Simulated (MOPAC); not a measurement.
## Frequency calculation of B₂H₂Cl₂ (charge −1) (part 1 of 2)

- system: B₂H₂Cl₂, charge −1, multiplicity 2, SMILES [BH2-]B(Cl)Cl
- method: PM6-D3H4, ROHF, dispersion D3H4, COSMO solvent methanol (MOPAC 23.2.5)

The geometry was optimised with PM6-D3H4.

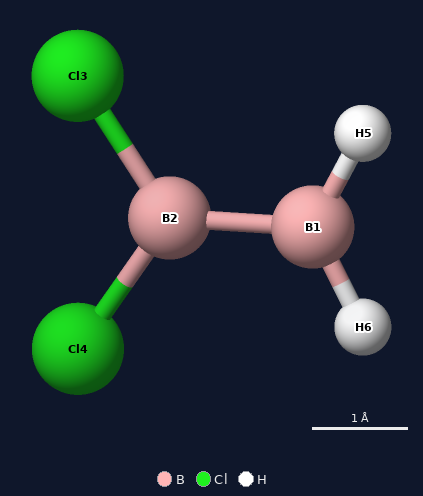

Fig. 1: The input geometry (ball-and-stick view, seen at a tilt; atoms are numbered from 1 in the order of the input). Bond lengths as drawn: B–B 1.56 Å, B–Cl 1.78 Å and B–H 1.18 Å.

### The input (job.mop)
```
FORCE DOUBLET OPEN(1,1) CHARGE=-1 EPS=32.6 ++
THERMO(300,900,200) PRECISE RHF PM6-D3H4 AUX(PRECISION=9) THREADS=1
B2Cl2H2 frequencies

B -0.718291 1 0.463451 1 0.215042 1
B 0.560427 1 -0.369076 1 -0.123945 1
Cl 1.945931 1 -0.577308 1 0.979500 1
Cl 0.817880 1 -1.224132 1 -1.667955 1
H -0.763558 1 0.993091 1 1.271350 1
H -1.567094 1 0.521576 1 -0.606373 1
```

Hardware: 1 thread of Arm Neoverse N1, 98 GiB of memory available, shared host.

Launch command:
```bash
mopac job.mop
```

### What the program printed
```
MOPAC v23.2.5
PM6-D3H4 CALCULATION RESULTS

 *  PM6-D3H4   - CORRECT DISPERSION AND HYDROGEN BOND TERMS USING THE D3H4 METHOD
 *  DOUBLET    - SPIN STATE DEFINED AS A DOUBLET
 *  RHF        - RESTRICTED HARTREE-FOCK CALCULATION
 *
 *
 *
 *                 CHARGE ON SYSTEM = -1
 *
 *
 *
 *  OPEN(M,N)  - THERE ARE 1 ELECTRONS IN 1 LEVELS
 *  EPS=32.6   - USE COSMO IMPLICIT SOLVATION MODEL
 *  PRECISE    - TIGHTER CRITERIA TO BE USED
 *  FORCE      - FORCE CALCULATION SPECIFIED
 *  THREADS=1  - MULTI-THREADING NOT USED
 *  AUX        - OUTPUT AUXILIARY INFORMATION
 *  THERMO     - THERMODYNAMIC QUANTITIES TO BE CALCULATED
FORCE DOUBLET OPEN(1,1) CHARGE=-1 EPS=32.6 THERMO(300,900,200) PRECISE RHF PM6-D3H4 AUX(PRECISION=9) THREADS=1
 B2Cl2H2 frequencies

   ATOM   CHEMICAL          X               Y               Z
  NUMBER   SYMBOL      (ANGSTROMS)     (ANGSTROMS)     (ANGSTROMS)

     1       B         -0.71829100  *   0.46345100  *   0.21504200  *
     2       B          0.56042700  *  -0.36907600  *  -0.12394500  *
     3      Cl          1.94593100  *  -0.57730800  *   0.97950000  *
     4      Cl          0.81788000  *  -1.22413200  *  -1.66795500  *
     5       H         -0.76355800  *   0.99309100  *   1.27135000  *
     6       H         -1.56709400  *   0.52157600  *  -0.60637300  *

          CARTESIAN COORDINATES

    NO.       ATOM           X           Y           Z

     1         B         -0.7183      0.4635      0.2150
     2         B          0.5604     -0.3691     -0.1239
     3        Cl          1.9459     -0.5773      0.9795
     4        Cl          0.8179     -1.2241     -1.6680
     5         H         -0.7636      0.9931      1.2713
     6         H         -1.5671      0.5216     -0.6064

           Empirical Formula: H2 B2 Cl2  =     6 atoms

      MOLECULAR POINT GROUP   :   C2v

 DOUBLET STATE CALCULATION

      THERE ARE   11 DOUBLY FILLED LEVELS

      RHF CALCULATION, NO. OF DOUBLY OCCUPIED LEVELS = 11

                       NO. OF SINGLY OCCUPIED LEVELS =    1

          HEAT OF FORMATION =    -123.957575 KCALS/MOLE

          CARTESIAN COORDINATE DERIVATIVES

   NUMBER  ATOM         X            Y            Z

     1       B     -0.010195    -0.008315     0.141226
     2       B     -0.021233     0.071225     0.156032
     3      Cl      0.052700    -0.000605    -0.062405
     4      Cl     -0.038820     0.012370    -0.073741
     5       H      0.018576    -0.054818    -0.116425
     6       H     -0.000985    -0.019844    -0.044784

 DIPOLE           X         Y         Z       TOTAL
 POINT-CHG.    -7.106     0.008     0.005     7.106
 HYBRID         0.883    -0.002     0.001     0.883
 SUM           -6.223     0.006     0.006     6.223

          GRADIENT NORM =   0.28821

          TIME FOR SCF CALCULATION =    0.03

          TIME FOR DERIVATIVES     =    0.02

          MOLECULAR WEIGHT =   94.54

          ROTATIONAL CONSTANTS IN CM(-1)

          A =    0.20989639   B =    0.10776248   C =    0.07120526

           PRINCIPAL MOMENTS OF INERTIA IN UNITS OF 10**(-40)*GRAM-CM**2

          A =      133.3646   B =      259.7634   C =      393.1276

          ORIENTATION OF MOLECULE IN FORCE CALCULATION

    NO.       ATOM         X         Y         Z

     1          B      -2.0916    0.0012    0.0027
     2          B      -0.5285    0.0012    0.0027
     3         Cl       0.4766    1.4744    0.0027
     4         Cl       0.4724   -1.4752   -0.0044
     5          H      -2.6398    1.0489   -0.0034
     6          H      -2.6388   -1.0472    0.0034

    FIRST DERIVATIVES WILL BE USED IN THE CALCULATION OF SECOND DERIVATIVES

          ESTIMATED TIME TO COMPLETE CALCULATION =        3.66 SECONDS

    FOR POINT-GROUP C2v  THERE ARE   4 UNIQUE SYMMETRY FUNCTIONS.

 STEP:   1 TIME =     0.16 SECS, INTEGRAL =      0.16 TIME LEFT: 172799.79
 STEP:   2 TIME =     0.16 SECS, INTEGRAL =      0.31 TIME LEFT: 172799.64
 STEP:   3 TIME =     0.19 SECS, INTEGRAL =      0.50 TIME LEFT: 172799.45
 STEP:   4 TIME =     0.16 SECS, INTEGRAL =      0.66 TIME LEFT: 172799.29
 STEP:   5 TIME =     0.15 SECS, INTEGRAL =      0.82 TIME LEFT: 172799.13
 STEP:   6 TIME =     0.20 SECS, INTEGRAL =      1.02 TIME LEFT: 172798.93
 STEP:   7 TIME =     0.15 SECS, INTEGRAL =      1.17 TIME LEFT: 172798.78
 STEP:   8 TIME =     0.15 SECS, INTEGRAL =      1.32 TIME LEFT: 172798.63
 STEP:   9 TIME =     0.15 SECS, INTEGRAL =      1.47 TIME LEFT: 172798.48
 STEP:  10                       INTEGRAL =      1.47 TIME LEFT: 172798.48
 STEP:  11                       INTEGRAL =      1.47 TIME LEFT: 172798.48
 STEP:  12                       INTEGRAL =      1.47 TIME LEFT: 172798.48
 STEP:  13 TIME =     0.14 SECS, INTEGRAL =      1.61 TIME LEFT: 172798.34
 STEP:  14 TIME =     0.15 SECS, INTEGRAL =      1.76 TIME LEFT: 172798.19
 STEP:  15 TIME =     0.15 SECS, INTEGRAL =      1.91 TIME LEFT: 172798.04
 STEP:  16                       INTEGRAL =      1.91 TIME LEFT: 172798.04
 STEP:  17                       INTEGRAL =      1.91 TIME LEFT: 172798.04
 STEP:  18                       INTEGRAL =      1.91 TIME LEFT: 172798.04

(To convert to Hartree/Bohr^2, multiply by (10^(-21) x N x a0^2)/(4.184 x 627.51) =  0.0642)

           FORCE MATRIX IN MILLIDYNES/ANGSTROM

                  B  1       B  2      Cl  3      Cl  4       H  5       H  6
 ------------------------------------------------------------------------------
     B    1  10.407521
     B    2   4.094856   7.012782
    Cl    3   0.377869   2.131856   2.866676
    Cl    4   0.349203   2.119028   0.680789   2.866676
     H    5   4.487388   0.240617   0.033276   0.060354   4.738181
     H    6   4.463170   0.219177   0.087530   0.023876   0.262621   4.738181

          HEAT OF FORMATION =    -123.957575 KCALS/MOLE

          ZERO POINT ENERGY      16.503 KCAL/MOL

           NORMAL COORDINATE ANALYSIS (Total motion = 1 Angstrom)

   Root No.       1         2         3         4         5         6         7         8

                 1 A2      1 B2      1 A1      1 B1      2 A1      2 B1      2 B2      3 B2

                 151.5     184.7     236.2     302.6     528.3     576.6     623.4     806.8

           1   -0.0000    0.0003    0.1691   -0.0001    0.2061   -0.0001   -0.0002   -0.0002
           2    0.0000    0.1459   -0.0004    0.0002   -0.0003    0.0002   -0.0951   -0.0789
           3    0.0001    0.0004   -0.0003   -0.1033   -0.0003   -0.1059   -0.0001   -0.0001
           4   -0.0000   -0.0001    0.1705    0.0005    0.1454    0.0000   -0.0002    0.0006
           5   -0.0000   -0.0555   -0.0004   -0.0009   -0.0003   -0.0000   -0.0872    0.2510
           6    0.0000   -0.0001   -0.0002    0.3893   -0.0002    0.0178   -0.0002    0.0006
           7    0.0000   -0.0532   -0.0559   -0.0000   -0.0600    0.0000    0.0209   -0.0160
           8   -0.0000   -0.0211    0.1633    0.0001   -0.0824   -0.0000    0.0249   -0.0285
           9    0.0099   -0.0000    0.0005   -0.0375   -0.0001    0.0010   -0.0000   -0.0000
          10   -0.0000    0.0531   -0.0566   -0.0000   -0.0598    0.0000   -0.0208    0.0158
          11    0.0000   -0.0214   -0.1630    0.0001    0.0826   -0.0000    0.0249   -0.0286
          12   -0.0099   -0.0001   -0.0003   -0.0374    0.0003    0.0010    0.0001   -0.0002
          13   -0.0006    0.2195    0.1575   -0.0003    0.2223    0.0005    0.3627    0.2912
          14    0.0012    0.2624   -0.0056    0.0005    0.0070   -0.0010    0.1008    0.0815
          15   -0.4900    0.0005   -0.0003   -0.2163   -0.0004    0.4372   -0.0001   -0.0000
          16    0.0006   -0.2183    0.1575   -0.0003    0.2221    0.0005   -0.3622   -0.2908
          17   -0.0011    0.2634    0.0048    0.0005   -0.0075   -0.0010    0.1024    0.0829
          18    0.4901    0.0010   -0.0003   -0.2162   -0.0004    0.4371    0.0008    0.0006

   Root No.       9        10        11        12

                 3 A1      4 A1      5 A1      4 B2

                1013.7    1240.5    2899.3    2980.8

           1   -0.0222   -0.2660    0.0419   -0.0002
           2    0.0001    0.0005   -0.0001   -0.0750
           3    0.0001    0.0002   -0.0001   -0.0002
           4   -0.0650    0.2965   -0.0018   -0.0000
           5    0.0002   -0.0007   -0.0000   -0.0007
           6    0.0001   -0.0004   -0.0000   -0.0000
           7    0.0020   -0.0071    0.0000    0.0000
           8    0.0038   -0.0097   -0.0000   -0.0000
           9   -0.0000   -0.0000   -0.0000   -0.0000
          10    0.0019   -0.0069    0.0000   -0.0000
          11   -0.0038    0.0098    0.0000   -0.0000
          12   -0.0000    0.0001    0.0001    0.0000
          13    0.3996    0.0838   -0.2153   -0.2195
          14    0.2117    0.1889    0.4269    0.4067
          15    0.0001    0.0001    0.0012    0.0011
          16    0.3986    0.0830   -0.2172    0.2213
          17   -0.2135   -0.1894   -0.4259    0.4057
          18   -0.0008   -0.0007   -0.0007    0.0006

           MASS-WEIGHTED COORDINATE ANALYSIS (NORMAL COORDINATES)

   Root No.       1         2         3         4         5         6         7         8

                 1 A2      1 B2      1 A1      1 B1      2 A1      2 B1      2 B2      3 B2

                 151.5     184.7     236.2     302.6     528.3     576.6     623.4     806.8

           1   -0.0000    0.0013    0.3331   -0.0003    0.5490   -0.0006   -0.0010   -0.0006
           2    0.0000    0.5608   -0.0008    0.0006   -0.0008    0.0011   -0.4254   -0.2583
           3    0.0002    0.0016   -0.0006   -0.2433   -0.0009   -0.4875   -0.0005   -0.0003
           4   -0.0000   -0.0005    0.3358    0.0011    0.3871    0.0001   -0.0009    0.0019
           5   -0.0000   -0.2133   -0.0008   -0.0021   -0.0007   -0.0002   -0.3899    0.8218
           6    0.0001   -0.0004   -0.0005    0.9172   -0.0005    0.0821   -0.0008    0.0020
           7    0.0001   -0.3703   -0.1994   -0.0002   -0.2892    0.0000    0.1693   -0.0947
           8   -0.0002   -0.1472    0.5826    0.0004   -0.3973   -0.0000    0.2013   -0.1692
           9    0.0840   -0.0002    0.0017   -0.1600   -0.0005    0.0083   -0.0002   -0.0001
          10   -0.0001    0.3696   -0.2019   -0.0002   -0.2887    0.0000   -0.1684    0.0940
          11    0.0002   -0.1488   -0.5816    0.0004    0.3982   -0.0000    0.2021   -0.1697
          12   -0.0842   -0.0008   -0.0011   -0.1597    0.0014    0.0083    0.0007   -0.0009
          13   -0.0009    0.2576    0.0948   -0.0002    0.1808    0.0008    0.4953    0.2911
          14    0.0016    0.3080   -0.0034    0.0004    0.0057   -0.0014    0.1376    0.0815
          15   -0.7020    0.0005   -0.0002   -0.1556   -0.0003    0.6146   -0.0002   -0.0000
          16    0.0009   -0.2562    0.0948   -0.0002    0.1806    0.0008   -0.4947   -0.2907
          17   -0.0016    0.3092    0.0029    0.0004   -0.0061   -0.0014    0.1399    0.0828
          18    0.7022    0.0011   -0.0002   -0.1555   -0.0003    0.6146    0.0011    0.0006

   Root No.       9        10        11        12

                 3 A1      4 A1      5 A1      4 B2

                1013.7    1240.5    2899.3    2980.8
```

Cost: the MOPAC run behind this (6 atoms in its input) took 2.3 s (wall time) on one thread of Arm Neoverse N1. The machine was shared with other jobs, which can slow a run.
